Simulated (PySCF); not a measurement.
# C2H10GeSi: runs on many settings

Aim: see how C2H10GeSi (`CC[SiH2][GeH3]`) answers to the choice of functional, basis, grid and SCF options, and what happens with inputs that are wrong on purpose.

The runs use PySCF 2.14.0, with density-fitted response routines of our own; the level of theory stands in each step. All values are computed, except where a source is named. Atoms count from 0, in the outputs and in this text.

## (1) Starting geometry

14 atoms, charge 0, multiplicity 1; geometry from: GFN2-xTB.

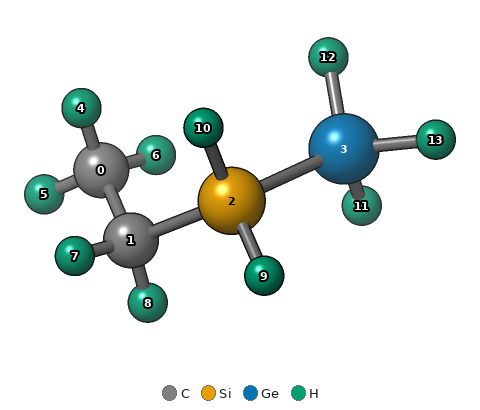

As it starts; carbon grey, silicon amber, germanium blue, hydrogen teal, atoms numbered.

## (2) Shielding tensors: wB97X/3-21G in chloroform

What the job is given:

```
{"job": {"kind": "nmr", "xc": "wB97X", "basis": "3-21G", "solvent": "chloroform", "pop": false}, "charge": 0, "multiplicity": 1}
C     -1.703301     0.153708    -0.230103
C     -1.131421    -0.416273     1.061638
Si     0.621835     0.235934     1.417356
Ge     1.953929    -0.036974    -0.486671
H     -1.772082     1.238521    -0.175732
H     -2.699757    -0.240226    -0.424431
H     -1.065922    -0.105105    -1.077181
H     -1.795318    -0.170097     1.891427
H     -1.112346    -1.505835     0.991546
H      1.179717    -0.488922     2.564879
H      0.547125     1.659885     1.768888
H      1.823769    -1.353229    -1.199692
H      1.721078     0.956303    -1.589179
H      3.432016     0.071837    -0.254885
```

Method: GIAO wB97X/3-21G NMR shielding, non-relativistic, IEF-PCM chloroform.

Started as:

```console
$ OMP_NUM_THREADS=1 python probes_run.py task.json out
```

This one command runs all jobs of the session in turn.

The log of the run:

```text
coarse grid: 48912 points
cycle   1  E = -2436.6689801764  dE = -1.939e+00  |g| = 1.882e-01  |ddm| = 2.978e+00
cycle   2  E = -2436.6802535675  dE = -1.127e-02  |g| = 7.039e-02  |ddm| = 3.187e-01
cycle   3  E = -2436.6816348112  dE = -1.381e-03  |g| = 2.854e-02  |ddm| = 1.008e-01
cycle   4  E = -2436.6818616905  dE = -2.269e-04  |g| = 3.890e-03  |ddm| = 3.764e-02
cycle   5  E = -2436.6818675470  dE = -5.857e-06  |g| = 8.577e-04  |ddm| = 8.275e-03
final grid: 101104 points
cycle   6  E = -2436.6817172523  dE = -7.847e-07  |g| = 6.100e-04  |ddm| = 2.576e-03
cycle   7  E = -2436.6817173369  dE = -8.456e-08  |g| = 4.325e-04  |ddm| = 1.139e-03
cycle   8  E = -2436.6817173837  dE = -4.689e-08  |g| = 4.875e-05  |ddm| = 4.154e-04
cycle   9  E = -2436.6817173862  dE = -2.441e-09  |g| = 6.770e-06  |ddm| = 2.765e-04
cycle  10  E = -2436.6817173862  dE = -4.684e-11  |g| = 2.640e-06  |ddm| = 4.260e-05
converged SCF energy = -2436.6817173862

GIAO shielding tensors (ppm)
atom      isotropic    diamagn.    paramagn.     s11        s22        s33       span
  0 C      198.169     247.420     -49.251    188.835    194.304    211.369     22.534
  1 C      210.954     247.549     -36.595    204.148    210.075    218.640     14.492
  2 Si     540.359     873.736    -333.377    502.435    531.448    587.195     84.760
  3 Ge    2140.393    2735.864    -595.472   2127.024   2138.600   2155.554     28.530
  4 H       32.181      30.997       1.184     27.702     30.106     38.734     11.033
  5 H       31.718      31.437       0.281     25.918     28.760     40.477     14.559
  6 H       32.442      30.161       2.281     26.278     33.878     37.171     10.893
  7 H       32.422      31.588       0.834     26.320     30.007     40.940     14.621
  8 H       32.713      31.033       1.679     27.482     30.286     40.369     12.887
  9 H       29.769      29.812      -0.042     25.353     27.424     36.532     11.179
 10 H       29.800      29.967      -0.167     25.875     27.583     35.942     10.067
 11 H       30.181      29.530       0.651     23.421     25.031     42.091     18.671
 12 H       30.153      29.513       0.640     23.421     25.153     41.886     18.465
 13 H       30.381      29.340       1.041     23.770     24.257     43.115     19.346
```

Wall time 7.3 s (1 thread of Arm Neoverse V1, shared host).

No reference compound was run at this level, so shieldings alone are listed. Atoms listed in one row are averaged.

| atoms | environment | σ (ppm) |
| --- | --- | --- |
| C0 | methyl carbon | 198.2 |
| C1 | sp3 CH2 bonded to Si | 211.0 |
| H9, H10 | hydrogen on a silicon bonded to C, Ge | 29.78 |
| H11, H12, H13 | hydrogen on a germanium bonded to Si | 30.24 |
| H4, H5, H6 | hydrogen on a methyl carbon | 32.11 |
| H7, H8 | hydrogen on an sp3 CH2 bonded to Si | 32.57 |
| Si2 | silicon bonded to C, Ge, 2 H | 540.4 |
| Ge3 | germanium bonded to Si, 3 H | 2140 |

## (3) Indirect couplings: B97-2/def2-SVP in chloroform

The job, as its differences from that of step 2:

```diff
@@ -1,2 +1,2 @@
-{"job": {"kind": "nmr", "xc": "wB97X", "basis": "3-21G", "solvent": "chloroform", "pop": false}, "charge": 0, "multiplicity": 1}
+{"job": {"kind": "j", "xc": "B97-2", "basis": "def2-SVP", "solvent": "chloroform", "scf": {"damp": 0.3}}, "charge": 0, "multiplicity": 1}
 C     -1.703301     0.153708    -0.230103
```

With the program's defaults for keys left out, this is: B97-2/def2-SVP indirect spin-spin coupling, non-relativistic, IEF-PCM chloroform.

The log of the run:

```text
damping 0.30 in the first 6 cycles
final grid: 101104 points
cycle   1  E = -2448.8065546645  dE = -6.200e-01  |g| = 3.694e-01  |ddm| = 3.400e+00
cycle   2  E = -2448.8279807399  dE = -2.143e-02  |g| = 1.990e-01  |ddm| = 4.976e-01
cycle   3  E = -2448.8340885508  dE = -6.108e-03  |g| = 1.144e-01  |ddm| = 2.783e-01
cycle   4  E = -2448.8361311349  dE = -2.043e-03  |g| = 6.698e-02  |ddm| = 1.659e-01
cycle   5  E = -2448.8368387799  dE = -7.076e-04  |g| = 3.949e-02  |ddm| = 9.721e-02
cycle   6  E = -2448.8365860565  dE =  2.527e-04  |g| = 5.035e-02  |ddm| = 8.368e-02
cycle   7  E = -2448.8361670131  dE =  4.190e-04  |g| = 6.463e-02  |ddm| = 1.069e-01
cycle   8  E = -2448.8372279398  dE = -1.061e-03  |g| = 1.101e-03  |ddm| = 5.999e-02
cycle   9  E = -2448.8372281643  dE = -2.244e-07  |g| = 9.676e-05  |ddm| = 8.880e-04
cycle  10  E = -2448.8372281667  dE = -2.371e-09  |g| = 1.004e-05  |ddm| = 1.046e-04
cycle  11  E = -2448.8372281667  dE = -2.547e-11  |g| = 3.592e-06  |ddm| = 1.995e-05
converged SCF energy = -2448.8372281667

Indirect spin-spin couplings (Hz)
  i      j    bonds     total        FC       PSO       DSO        SD
  0 C    1 C    1     71.859    71.675    -0.012     0.195         -
  0 C    2 Si   2      2.089     1.920     0.134    -0.018     0.052
  0 C    4 H    1    156.020   154.412     0.890     0.717         -
  0 C    5 H    1    164.706   163.172     0.870     0.664         -
  0 C    6 H    1    155.019   153.331     0.907     0.782         -
  0 C    7 H    2     -5.454    -5.601     0.300    -0.153         -
  0 C    8 H    2     -5.952    -6.108     0.282    -0.125         -
  0 C    9 H    3      7.838     8.088     0.126    -0.375         -
  0 C   10 H    3      0.564     0.547     0.038    -0.021         -
  0 C   11 H    4      0.186     0.182    -0.003     0.006         -
  0 C   12 H    4      0.547     0.470    -0.033     0.111         -
  0 C   13 H    4      1.248     1.718     0.108    -0.579         -
  1 C    2 Si   1    -70.002   -69.994     1.428    -0.114    -1.322
  1 C    4 H    2     -4.322    -4.503     0.291    -0.110         -
  1 C    5 H    2     -5.106    -5.259     0.324    -0.171         -
  1 C    6 H    2     -4.264    -4.491     0.285    -0.058         -
  1 C    7 H    1    154.526   152.573     1.075     0.879         -
  1 C    8 H    1    153.139   151.142     1.088     0.909         -
  1 C    9 H    2      3.127     3.245    -0.001    -0.117         -
  1 C   10 H    2      1.930     2.031     0.018    -0.119         -
  1 C   11 H    3      0.212     0.226     0.007    -0.021         -
  1 C   12 H    3     -0.527    -0.356     0.051    -0.223         -
  1 C   13 H    3      5.868     6.379     0.094    -0.605         -
  2 Si   4 H    3     -2.458    -2.409    -0.000    -0.077     0.029
  2 Si   5 H    3    -14.238   -14.183    -0.233     0.240    -0.062
  2 Si   6 H    3     -2.924    -2.853    -0.025    -0.084     0.038
  2 Si   7 H    2      3.239     3.179     0.131     0.039    -0.110
  2 Si   8 H    2      3.258     3.264     0.103     0.016    -0.125
  2 Si   9 H    1   -177.963  -177.942     0.604    -0.372    -0.252
  2 Si  10 H    1   -177.243  -177.166     0.560    -0.383    -0.253
  2 Si  11 H    2     -6.948    -7.264    -0.073     0.450    -0.062
  2 Si  12 H    2     -5.995    -6.304    -0.071     0.442    -0.061
  2 Si  13 H    2     -6.668    -7.016    -0.032     0.439    -0.059
  4 H    5 H    2     -9.261    -8.922     2.161    -2.500         -
  4 H    6 H    2     -8.528    -8.476     2.075    -2.127         -
  4 H    7 H    3      2.387     2.266     0.495    -0.374         -
  4 H    8 H    3     10.539    11.203     1.992    -2.656         -
  4 H    9 H    4     -0.735     0.206     0.546    -1.487         -
  4 H   10 H    4      0.887     0.282    -0.451     1.055         -
  4 H   11 H    5     -0.414     0.137     0.400    -0.951         -
  4 H   12 H    5      0.672     0.111    -0.187     0.748         -
  4 H   13 H    5     -1.505     0.046     0.397    -1.948         -
  5 H    6 H    2     -9.310    -9.108     2.106    -2.309         -
  5 H    7 H    3      2.744     2.702     0.463    -0.421         -
  5 H    8 H    3      3.323     3.217     0.419    -0.313         -
  5 H    9 H    4      1.920     2.526     0.758    -1.364         -
  5 H   10 H    4     -0.701    -0.356     0.767    -1.112         -
  5 H   12 H    5      0.316     0.382     0.469    -0.535         -
  5 H   13 H    5     -1.361    -0.023     0.595    -1.934         -
  6 H    7 H    3     10.169    10.789     1.975    -2.594         -
  6 H    8 H    3      2.340     2.033     0.447    -0.140         -
  6 H    9 H    4     -0.762     0.162     0.487    -1.410         -
  6 H   10 H    4     -0.372    -0.113     0.326    -0.586         -
  6 H   11 H    5      1.081     0.281    -0.699     1.498         -
  6 H   12 H    5      1.792     0.739    -0.772     1.824         -
  6 H   13 H    5     -2.217     0.295     0.303    -2.816         -
  7 H    8 H    2    -10.725   -10.835     2.010    -1.901         -
  7 H    9 H    3      0.241     0.358     0.221    -0.339         -
  7 H   10 H    3      1.855     1.791     0.101    -0.037         -
  7 H   11 H    4     -0.775    -0.188     0.625    -1.212         -
  7 H   12 H    4     -0.268     0.483     0.593    -1.344         -
  8 H    9 H    3      1.344     1.214     0.075     0.055         -
  8 H   10 H    3      5.610     6.825     0.957    -2.172         -
  8 H   11 H    4      0.673     0.141    -0.268     0.800         -
  8 H   12 H    4     -0.831     0.146     0.404    -1.382         -
  8 H   13 H    4     -1.832    -0.230     0.388    -1.990         -
  9 H   10 H    2      0.075     1.150     0.486    -1.562         -
  9 H   11 H    3     -1.665    -0.603     0.273    -1.336         -
  9 H   12 H    3      6.643     9.169     0.578    -3.104         -
  9 H   13 H    3     -0.213     0.166     0.120    -0.499         -
 10 H   11 H    3      6.712     9.276     0.588    -3.152         -
 10 H   12 H    3      0.099     0.446     0.096    -0.443         -
 10 H   13 H    3     -1.443    -0.440     0.255    -1.258         -
 11 H   12 H    2     -4.841    -2.174     0.701    -3.368         -
 11 H   13 H    2     -5.319    -2.579     0.735    -3.475         -
 12 H   13 H    2     -5.650    -2.950     0.730    -3.430         -
```

Run time: 19 s. Hardware: 1 thread of Arm Neoverse V1, shared host; peak memory 0.82 GiB.

The basis is not made for couplings: without tight functions at the nuclei these values are rough.

Beyond four bonds or across contacts, the largest of 1 Hz or more: H6–H13 -2.2 Hz, H6–H12 1.8 Hz, H4–H13 -1.5 Hz, H5–H13 -1.4 Hz.

A choice of the couplings up to four bonds, sorted by the number of bonds, with means over like pairs; isotopes 13C, 1H, 29Si:

| pair | bonds | J (Hz) | Fermi contact (Hz) | dihedral (°) |
| --- | --- | --- | --- | --- |
| Si2–H9 | 1 | -177.6 | -177.6 | – |
| C0–H4 | 1 | 158.6 | 157.0 | – |
| C1–H7 | 1 | 153.8 | 151.9 | – |
| C0–C1 | 1 | 71.9 | 71.7 | – |
| C1–Si2 | 1 | -70.0 | -70.0 | – |
| H7–H8 | 2 | -10.7 | -10.8 | – |
| H4–H5 | 2 | -9.0 | -8.8 | – |
| Si2–H11 | 2 | -6.5 | -6.9 | – |
| C0–H7 | 2 | -5.7 | -5.9 | – |
| H11–H12 | 2 | -5.3 | -2.6 | – |
| C1–H4 | 2 | -4.6 | -4.8 | – |
| Si2–H7 | 2 | 3.2 | 3.2 | – |
| C1–H9 | 2 | 2.5 | 2.6 | – |
| C0–Si2 | 2 | 2.1 | 1.9 | – |
| Si2–H4 | 3 | -6.5 | -6.5 | – |
| H4–H7 | 3 | 5.3 | 5.4 | – |
| C0–H9 | 3 | 4.2 | 4.3 | – |
| H7–H9 | 3 | 2.9 | 3.6 | – |
| C1–H11 | 3 | 1.9 | 2.1 | – |
| H9–H11 | 3 | 1.7 | 3.0 | – |
| H7–H10 | 3 | 1.6 | 1.5 | -52 |

Where two rows join the same classes of atoms, they are different kinds of pair (such as cis and trans), each a mean over its own pairs alone.

Means hide unlike values in this fixed geometry: Si2–H4 from -14.2 to -2.5 Hz; H4–H7 from 2.3 to 10.5 Hz; C0–H9 from 0.6 to 7.8 Hz. They hold only if the pairs exchange fast.

The spin-dipole term was solved for some atoms only; pairs without it lack that part.

The response was solved for the nuclei of C, H, Si alone, so couplings that need other nuclei can be missing.

Quadrupole couplings from the field gradients of the same density:

| atom | isotope | eQq/h (MHz) | η |
| --- | --- | --- | --- |
| Ge3 | 73Ge | 15.0 | 0.16 |

(Part 1 of 2 ends here.)
